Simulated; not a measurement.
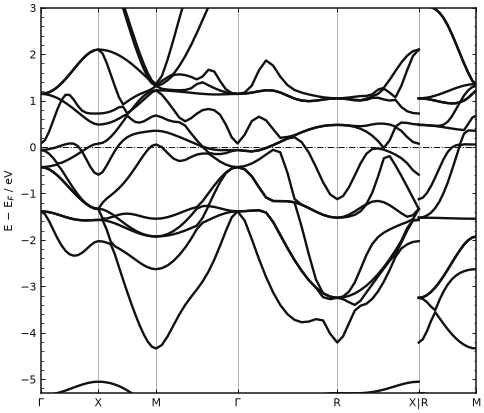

Band structure. Energies are counted from the Fermi level.

### Which Bravais lattice do the labels of the path belong to?

A simple cubic lattice: the path Γ–X–M–Γ–R–X|R–M runs through the special points of its Brillouin zone.

This input was run:

```
crystal:
  lattice:
    - [4.8495745599, 0.0, 0.0]
    - [0.0, 4.8495745599, 0.0]
    - [0.0, 0.0, 4.8495745599]
  atoms:
    - { symbol: Ta, position: [0.0, 0.0, 0.0] }
    - { symbol: Ta, position: [0.5, 0.5, 0.5] }
    - { symbol: Ga, position: [0.5, 0.0, 0.0] }
    - { symbol: Ga, position: [0.0, 0.5, 0.0] }
    - { symbol: Ga, position: [0.0, 0.0, 0.5] }
basis:
  ecutwfc: 420
kpoints:
  mp_grid: { grid: [8, 8, 8] }
  band_path:
    path:
      - [[0.0, 0.0, 0.0], [0.0, 0.5, 0.0], [0.5, 0.5, 0.0], [0.0, 0.0, 0.0], [0.5, 0.5, 0.5], [0.0, 0.5, 0.0]]
      - [[0.5, 0.5, 0.5], [0.5, 0.5, 0.0]]
    npoints: 14
hamiltonian:
  xc: pbe
scf:
  occupations: { method: gaussian, width: 0.1 }
  n_extra_bands: 12
output:
  forces: true
  stress: true
  eigenvalues: true
  populations: true
  dos: { projected: true, de: 0.02, nscf_kmesh: { grid: [10, 10, 10] } }
  bader: true
  write_density: true
  write_potential: true
  elf: true
  volumetric_format: npy
```

Run as:
```bash
dft run input.yaml --threads 1 --pin off --max-ram 2560MiB --backend cpu --events-out ev --progress --plain --runs-dir out
```

### Metal, semiconductor or insulator?

A metal: bands cross the Fermi level along this path.

### Which levels at Γ lie nearest to the Fermi level?

At Γ the nearest levels lie 0.06 eV below and 0.08 eV above the Fermi level.

The structure is an invented one, so it need not be a known or stable phase. Spin-orbit coupling is left out, which matters for Ta.

Run time: the PBE single point behind this (5 atoms in its input) took 87 s on one thread of Arm Neoverse V2, with a peak memory of 0.51 GiB. The host was shared, and the program was a development build.
